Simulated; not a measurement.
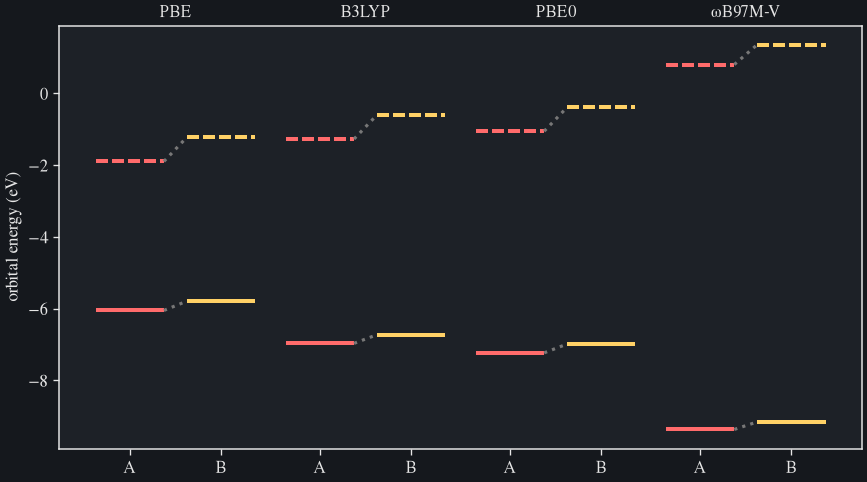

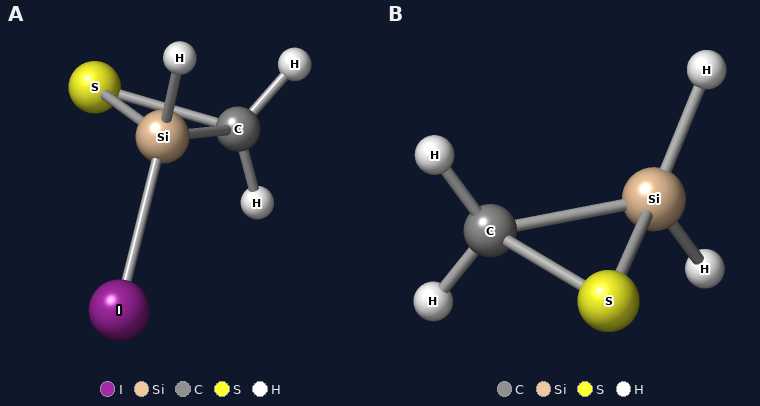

One change: A, CH₃ISSi (SMILES I[Si@H]1CS1), becomes B, CH₄SSi (SMILES C1[SiH2]S1). I on Si is replaced by H. HOMO (solid) and LUMO (dashed) computed in def2-TZVPP at PBE0-D4/def2-TZVP geometries, both minima by their frequencies, gas phase. Empty levels above zero depend strongly on the basis.

### What does the change do to HOMO and LUMO?

PBE: the HOMO rises by 0.26 eV, the LUMO rises by 0.67 eV, and the separation goes from 4.15 to 4.57 eV. B3LYP: the HOMO rises by 0.24 eV, the LUMO rises by 0.67 eV, and the separation goes from 5.70 to 6.12 eV. PBE0: the HOMO rises by 0.24 eV, the LUMO rises by 0.66 eV, and the separation goes from 6.18 to 6.60 eV. ωB97M-V: the HOMO rises by 0.21 eV, the LUMO rises by 0.55 eV, and the separation goes from 10.17 to 10.51 eV.

### Do the functionals agree on the effect?

They agree on the direction for both levels; the HOMO shift lies between 0.21 and 0.26 eV and the LUMO shift between 0.55 and 0.67 eV, while the separations themselves differ by up to 6.0 eV between functionals.

Known limits of this run: core potentials past krypton; spin-orbit coupling is left out, and with I it can shift these values.
